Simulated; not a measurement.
# GeCl2 (model cell, started as fluorite): following an unstable mode, part 3 of 3

Aim: this structure of GeCl2 (model cell, started as fluorite) is to be tested for unstable modes, and one is followed downhill.

DFT PBEsol, scalar-relativistic, plane waves, PAW.

So far. Step 5 (Energy along the mode, all amplitudes (two of the runs …): The lowest of the steps tried is at 0.32 Å, 15.5 meV/atom below the parent; the bottom of the well need not coincide with a step. Step 7 (The new phase in its own primitive cell): The largest force component left is 0.72 meV/Å and the pressure is 0.002 GPa, within the tolerances set. The cell now holds 27.15 Å³/atom. The relaxed cell has a, b, c = 4.337, 6.638, 5.658 Å (conventional setting).

The structure was built from a prototype and need not be the compound's stable phase.

**8. Modes of the new phase, k-mesh 6×4×4**

A relaxed structure may still be a saddle point, so its zone-centre modes are computed. The response to a homogeneous field gives the Born charges and the dielectric tensor, and its change with displacement the Raman tensors.

Input file input.yaml:

```yaml
crystal:
  lattice:
    - [4.3369649164, 0.0, 0.0]
    - [0.0, 6.6383673065, 0.0]
    - [0.0, 0.0, 5.6583352333]
  atoms:
    - { symbol: Ge, position: [0.5, 0.5, 0.0887915567] }
    - { symbol: Ge, position: [0.0, 0.0, 0.9112084433] }
    - { symbol: Cl, position: [0.5, 0.2546829634, 0.7695233428] }
    - { symbol: Cl, position: [0.0, 0.7546829634, 0.2304766572] }
    - { symbol: Cl, position: [0.5, 0.7453170366, 0.7695233428] }
    - { symbol: Cl, position: [0.0, 0.2453170366, 0.2304766572] }
kpoints:
  mp_grid: { grid: [6, 4, 4] }
hamiltonian:
  xc: pbesol
scf:
  occupations: { method: fixed }
output:
  eigenvalues: true
phonons:
  method: dfpt
  dielectric: true
  rigid_motions: translations
  raman: true
```

Started as:

```bash
dft run input.yaml --threads 4 --pin off --max-ram 7168MiB --backend cpu --events-out ev --progress --plain --runs-dir out
```

Numbers of over 12 decimals in the logs are rounded to 6 here.

The log of the run:

```text
[...]
Crystal: 6 atoms, lattice volume = 162.906 Å³
Basis set: ecut = 420 eV, 3199 PW (Γ), exchange–correlation on 60×96×80 points (8 copies of the dense FFT grid, shifted against one another)
Bands: 34, of which v1, the nominal top of the filled ones, is band 28 counted from 1 (27 counted from 0)
Symmetry: 8 space group operations
k-points: 52 of 96 (irreducible under 1 space group operation, time reversal used)
[...]
SCF iter   1: F=—  HF=-12754.403518 eV  |F-HF|=—  |Δ(HF+E_count)|=         —  Δρ=4.39e-3  dr2=4.90e-2  ethr=1.77e-3  ⟨swp⟩=5.0  Hψ=6648  notcnv=0  defer=185
[...]
SCF iter  10: F=-12754.391748 eV  HF=-12754.391748 eV  |F-HF|=3.46e-11  |Δ(HF+E_count)|=  6.40e-10  Δρ=5.44e-8  dr2=9.21e-12  ethr=1.00e-12  ⟨swp⟩=11.8  Hψ=10112  notcnv=0
SCF 1 converged in 10 iterations: F = -12754.391748 eV  dr2 = 9.21e-12
[...]
DFPT response loops at Γ: preconditioner auto → Resta (q_TF=auto, 2.283 Å⁻¹)  ε∞=4.8 (no band partly filled); β = 1.00, the filter's whole step (`scf.mixing.beta` (0.50) is not read by the response loops at its default; to damp them type it under 1.00, their step now; it binds the ground state too); Broyden in place of MSR1
── the response to a field inside a basis, on 8×6×6 k-points: an SCF that follows is theirs, and a resumed run solves both again ──
Bands: 29, of which v1, the nominal top of the filled ones, is band 28 counted from 1 (27 counted from 0)
k-points: 36 of 288
[...]
Eigensolver: Dense (36 Hₖ)
SCF iter   1: F=—  HF=-12754.345191 eV  |F-HF|=—  |Δ(HF+E_count)|=         —  Δρ=2.64e-4  dr2=2.48e-5  ethr=1.00e-1
[...]
SCF iter   7: F=-12754.345223 eV  HF=-12754.345223 eV  |F-HF|=1.98e-10  |Δ(HF+E_count)|=   1.65e-9  Δρ=1.13e-7  dr2=4.04e-11  ethr=1.18e-12
SCF 1 converged in 7 iterations: F = -12754.345223 eV  dr2 = 4.04e-11
[...]
SCF converged after 10 iterations
Free energy (F): -12754.391748 eV
[...]
Internal energy: -12754.391748 eV  (E = F + TS)
E sigma→0 (E₀):  -12754.391748 eV
Fermi energy:    2.490948 eV
[...]
--- Band table (eV; the first three rows and the last of 52) ---
  k-point 0: bands = [... 24 lower, 1.3849, 1.7565, 1.7676, 1.8154, 5.2049, 5.5379, 6.4890, 6.6739, ... 2 higher]
  k-point 1: bands = [... 24 lower, 1.4396, 1.5820, 1.7256, 1.8535, 5.2341, 5.6280, 6.6276, 7.1126, ... 2 higher]
  k-point 2: bands = [... 24 lower, 1.4575, 1.6743, 1.7724, 1.8635, 5.2643, 5.7805, 6.7982, 7.3322, ... 2 higher]
  k-point 51: bands = [... 24 lower, 1.3468, 1.3468, 2.2674, 2.2674, 6.2487, 6.2487, 7.3715, 7.3715, ... 2 higher]
--- Phonons (Γ-DFPT): 6 representative perturbations + reference, on 52 of 96 k-points (Σ response iterations 22) ---
  k mesh reduced under 1 symmetry operation, with k and −k counted as one. Each operation leaves every solved perturbation unchanged. A smaller set is not considered because the run solves the response to a homogeneous field
  ASR residual: 4.323e-5 → 0.000e0 eV/Å²; symmetrization residual: 1.594e-5 eV/Å²
  ASR residual per site (eV/Å²): 1.35e-5 1.35e-5 4.32e-5 4.32e-5 4.32e-5 4.32e-5
  Γ frequencies (cm⁻¹): 0.00 0.00 0.00 12.83 39.26 51.37 62.56 76.92 98.56 112.58 141.28 142.29 150.11 164.57 182.46 219.04 252.65 293.54
  ε∞ (high-frequency dielectric tensor):
        4.544543    -0.000000     0.000000
       -0.000000     5.350632    -0.000000
        0.000000    -0.000000     3.192996
  ε⁰ (static dielectric tensor: ions relaxed, cell fixed):
       19.679132    -0.000000    -0.000000
       -0.000000  1450.994671    -0.000000
       -0.000000    -0.000000     3.941939
  ε⁰ − ε∞ (ionic part):
       15.134590    -0.000000    -0.000000
       -0.000000  1445.644039    -0.000000
       -0.000000    -0.000000     0.748943
  softest optical mode at Γ: 12.83 cm⁻¹; the repairs (sum rule, projections) moved no ω² at Γ by more than (1.64 cm⁻¹)²
  Born effective charges Z* (e; rows j = field, columns β = displacement):
    site 0:
         2.95488   -0.00000   -0.00000
        -0.00000    4.37680   -0.00000
         0.00000   -0.00000    1.66122
    site 1:
         2.95488   -0.00000   -0.00000
        -0.00000    4.37680   -0.00000
         0.00000   -0.00000    1.66122
    site 2:
        -1.47744    0.00000    0.00000
         0.00000   -2.18840   -0.89823
        -0.00000   -0.25800   -0.83061
    site 3:
        -1.47744    0.00000    0.00000
         0.00000   -2.18840    0.89823
        -0.00000    0.25800   -0.83061
    site 4:
        -1.47744    0.00000    0.00000
         0.00000   -2.18840    0.89823
        -0.00000    0.25800   -0.83061
    site 5:
        -1.47744    0.00000    0.00000
         0.00000   -2.18840   -0.89823
        -0.00000   -0.25800   -0.83061
  Z* charge neutrality: 4.569e-3 e pre-enforcement
  solved inside a basis spanned on kpoints, on 8×6×6 k-points: ε∞ is read to err by 1.7e-2, Z* by 1.6e-2 e (field_mesh: kpoints solves on kpoints); Z* is corrected for what the basis lacks
  Raman tensors (in the event stream and the table raman_tensors.tsv): an entry may err by 1.9e-1 Å², one of the second-order susceptibility by 2.5e-18 pm/V (basis, points and sum rule); their sum over the sites missed zero by 8.882e-16 Å² ahead of its enforcement
  optical modes at Γ without the LO–TO term, one row a degenerate level:
      ω (cm⁻¹)  modes    IR ((D/Å)²/amu)  static Raman (Å⁴/amu)  depolarisation
         12.83      1            18.1000                 0.0000               —
         39.26      1             0.0000                14.4632           0.750
         51.37      1             0.0000                 0.9917           0.750
         62.56      1             0.0000                 0.0000               —
         76.92      1             0.0000                17.7787           0.455
         98.56      1            11.2293                 0.0000               —
        112.58      1             0.0000                 4.2379           0.750
        141.28      1             8.6372                 0.0000               —
        142.29      1             0.0000                 2.7297           0.750
        150.11      1             0.0000                90.7498           0.750
        164.57      1             0.0000                49.0471           0.735
        182.46      1             0.7598                 0.0000               —
        219.04      1             0.0000               275.3166           0.015
        252.65      1             0.0000                 0.3791           0.750
        293.54      1             2.9627                 0.0000               —
  optical modes at Γ + LO–TO along q̂ = [1.0000, 0.0000, 0.0000]:
      ω (cm⁻¹)  modes    IR ((D/Å)²/amu)  static Raman (Å⁴/amu)  depolarisation
         12.83      1            18.1000                 0.0000               —
         39.26      1             0.0000                14.4632           0.750
         51.37      1             0.0000                 0.9917           0.750
         62.56      1             0.0000                 0.0000               —
         76.92      1             0.0000                17.7787           0.455
        112.58      1             0.0000                 4.2379           0.750
        141.28      1             8.6372                 0.0000               —
        142.29      1             0.0000                 2.7297           0.750
        150.11      1             0.0000                90.7498           0.750
        164.57      1             0.0000                49.0471           0.735
        182.46      1             0.7598                 0.0000               —
        205.10      1            11.2293                 0.0000               —
        219.04      1             0.0000               275.3166           0.015
        252.65      1             0.0000                 0.3791           0.750
        293.54      1             2.9627                 0.0000               —
  optical modes at Γ + LO–TO along q̂ = [0.0000, 1.0000, 0.0000]:
      ω (cm⁻¹)  modes    IR ((D/Å)²/amu)  static Raman (Å⁴/amu)  depolarisation
         39.26      1             0.0000                14.4632           0.750
         51.37      1             0.0000                 0.9917           0.750
         62.56      1             0.0000                 0.0000               —
         76.92      1             0.0000                17.7787           0.455
         98.56      1            11.2293                 0.0000               —
        110.16      1             0.6248                 0.0000               —
        112.58      1             0.0000                 4.2379           0.750
        142.29      1             0.0000                 2.7297           0.750
        150.11      1             0.0000                90.7498           0.750
        164.57      1             0.0000                49.0471           0.735
        182.46      1             0.7598                 0.0000               —
        219.04      1             0.0000               275.3166           0.015
        252.65      1             0.0000                 0.3791           0.750
        270.95      1            26.1124                 0.0000               —
        293.54      1             2.9627                 0.0000               —
  optical modes at Γ + LO–TO along q̂ = [0.0000, 0.0000, 1.0000]:
      ω (cm⁻¹)  modes    IR ((D/Å)²/amu)  static Raman (Å⁴/amu)  depolarisation
         12.83      1            18.1000                 0.0000               —
         39.26      1             0.0000                14.4632           0.750
         51.37      1             0.0000                 0.9917           0.750
         62.56      1             0.0000                 0.0000               —
         76.92      1             0.0000                17.7787           0.455
         98.56      1            11.2293                 0.0000               —
        112.58      1             0.0000                 4.2379           0.750
        141.28      1             8.6372                 0.0000               —
        142.29      1             0.0000                 2.7297           0.750
        150.11      1             0.0000                90.7498           0.750
        164.57      1             0.0000                49.0471           0.735
        189.22      1             0.4884                 0.0000               —
        219.04      1             0.0000               275.3166           0.015
        252.65      1             0.0000                 0.3791           0.750
        314.52      1             3.2340                 0.0000               —
```

It took 5.1 min on 4 threads of Arm Neoverse V2, shared host; peak memory 2 GiB.

Numbers from this step:

* sum-rule residual before enforcement: 4.32e-5 eV/Å²
* miss of the charge sum rule: 0.004569 e
* estimated error of the dielectric tensor: 0.01735
* estimated error of the Born charges: 0.01602 e
* point group: mmm
* highest optical mode at the zone centre (no LO-TO term): 293.5 cm⁻¹
* lowest optical zone-centre mode: 12.83 cm⁻¹
* mean high-frequency dielectric constant: 4.363
* largest Born charge (third of the trace): 2.998 e
* mean static dielectric constant: 491.5
* top of the zone-centre spectrum with the field: 314.5 cm⁻¹

Without the LO-TO term. Patterns of degenerate modes are one choice out of their space. Modes at Γ, with each element's share of the kinetic energy:

```
mode  frequency (cm⁻¹)  symmetry  Ge %  Cl %
   1               0.0  acoustic    51    49
   2               0.0  acoustic    51    49
   3               0.0  acoustic    51    49
   4              12.8       B2u    44    56
   5              39.3       B2g    80    20
   6              51.4       B3g     0   100
   7              62.6        Au     0   100
   8              76.9        Ag    85    15
   9              98.6       B3u    49    51
  10             112.6       B2g    20    80
  11             141.3       B2u     5    95
  12             142.3       B3g    65    35
  13             150.1       B1g     0   100
  14             164.6        Ag     0   100
  15             182.5       B1u    20    80
  16             219.0        Ag    15    85
  17             252.7       B3g    35    65
  18             293.5       B1u    30    70
```

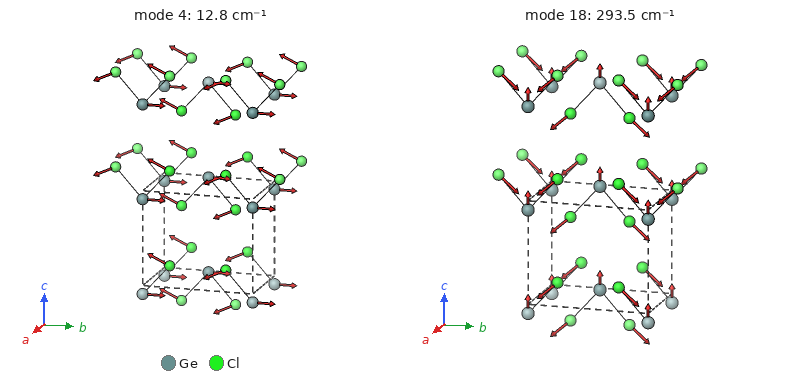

Displacement patterns of modes 4 and 18 at Γ; arrows are exaggerated. 1×1×2 cells are drawn. Some periodic images of atoms are drawn too.

Optical modes at the zone centre, without and with the macroscopic field of the longitudinal modes; each column is sorted by frequency, so a row need not hold one and the same mode. Modes with and without the field, by row:

```
rank among optical modes  no field (cm⁻¹)  q along (1, 0, 0) (cm⁻¹)  q along (0, 1, 0) (cm⁻¹)  q along (0, 0, 1) (cm⁻¹)
                       1             12.8                      12.8                      39.3                      12.8
                       2             39.3                      39.3                      51.4                      39.3
                       3             51.4                      51.4                      62.6                      51.4
                       4             62.6                      62.6                      76.9                      62.6
                       5             76.9                      76.9                      98.6                      76.9
                       6             98.6                     112.6                     110.2                      98.6
                       7            112.6                     141.3                     112.6                     112.6
                       8            141.3                     142.3                     142.3                     141.3
                       9            142.3                     150.1                     150.1                     142.3
                      10            150.1                     164.6                     164.6                     150.1
                      11            164.6                     182.5                     182.5                     164.6
                      12            182.5                     205.1                       219                     189.2
                      13              219                       219                     252.7                       219
                      14            252.7                     252.7                     270.9                     252.7
                      15            293.5                     293.5                     293.5                     314.5
```

Born charge (rows field, columns displacement) (e), principal values of the symmetric part by kind of site:

```
atom  atoms with these values    low  middle   high   mean
 Ge1                        2   1.66    2.95   4.38   3.00
 Cl3                        4  -2.40   -1.48  -0.62  -1.50
```

In full for Ge1:

```
2.95 0.00 0.00
0.00 4.38 0.00
0.00 0.00 1.66
```

High-frequency dielectric tensor:

```
4.54 0.00 0.00
0.00 5.35 0.00
0.00 0.00 3.19
```

Static dielectric tensor (ions relaxed, fixed cell):

```
  20    0    0
   0 1451    0
   0    0    4
```

Transverse modes. Lines of the infrared spectrum (strongest = 100):

```
position (cm⁻¹)  relative intensity
             13                 100
             39                 0.0
             51                 0.0
             63                 0.0
             77                 0.0
             99                  62
            113                 0.0
            141                  48
            142                 0.0
            150                 0.0
            165                 0.0
            182                 4.2
            219                 0.0
            253                 0.0
            294                  16
```

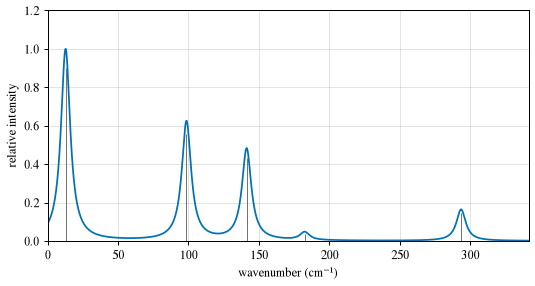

The infrared spectrum, broadened with Lorentzians of width 8 cm⁻¹; bars mark the lines.

Activity x (w_L - w)^4 (n + 1)/w, 532 nm, 300 K; modes without the macroscopic field alone. Raman lines, with heights relative to the strongest:

```
position (cm⁻¹)  relative intensity
             13                 0.0
             39                 100
             51                 4.1
             63                 0.0
             77                  35
             99                 0.0
            113                 4.1
            141                 0.0
            142                 1.8
            150                  54
            165                  25
            182                 0.0
            219                  87
            253                 0.1
            294                 0.0
```

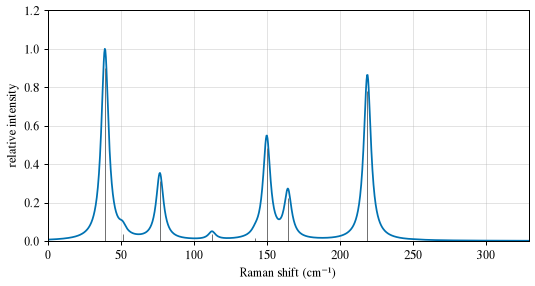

The Raman spectrum, broadened with Lorentzians of width 6 cm⁻¹; bars mark the lines.

Before it was imposed, the acoustic sum rule was missed by 4.3e-5 eV/Å² and the charge sum rule by 0.0046 e. Small misses are needed for a sound result but don't prove that mesh and cutoff are converged. The lowest optical mode is real, 12.8 cm⁻¹.

**9. What came out**

* unstable mode of the parent: q = (0, -0.5, -0.5), 78i cm⁻¹
* depth at the lowest point sampled: 15.5 meV/atom
* largest atomic shift at that point: 0.32 Å
* space group reached (within 0.01 Å): Pmmn
* energy gained over the parent (first relaxation, on the mesh of the frozen mode): 50.5 meV/atom
* volume per atom, phase reached: 27.2 Å³
* gap on the k-mesh, phase reached: 2.63 eV
* lowest optical zone-centre mode, phase reached: 12.8 cm⁻¹
* highest optical mode at the zone centre (no LO-TO term), phase reached: 294 cm⁻¹

What this shows: Along this mode the structure falls into Pmmn, 50.5 meV/atom below the parent. At the parent's cell the well is 15.46 meV/atom deep on the steps tried, with its lowest point at a shift of 0.32 Å. Relaxing atoms and cell changes the gain by +35.01 meV/atom against the lowest step (energies at zero smearing). Most of the total comes from this relaxation. The new phase has no imaginary mode at the zone centre of its cell; other wavevectors were not checked. Of the 6 patterns followed to their end from this parent, this one ends 67.4 meV/atom above the lowest, P4_12_12. Each path keeps the symmetry of its pattern, so a lower phase may lie along a pattern not tried. The program warns that the interpolation holds no quadrupole term, so branches close to Γ can be off in this crystal. An optical mode within 15 cm⁻¹ of zero is at the mercy of small errors in the force constants, and even its sign is uncertain. The starting cell was built on a prototype and not taken from a measurement, so the phase need not exist.

[Logs are printed without paths, hosts, clocks, repeated set-up lines and the standing remarks that a program may print on its own settings, such as how far it seeks lower states.]

[Hosts, paths, dates, database ids (printed as entryN), source tags and the programs' standing remarks are cut or masked in the printed files.]
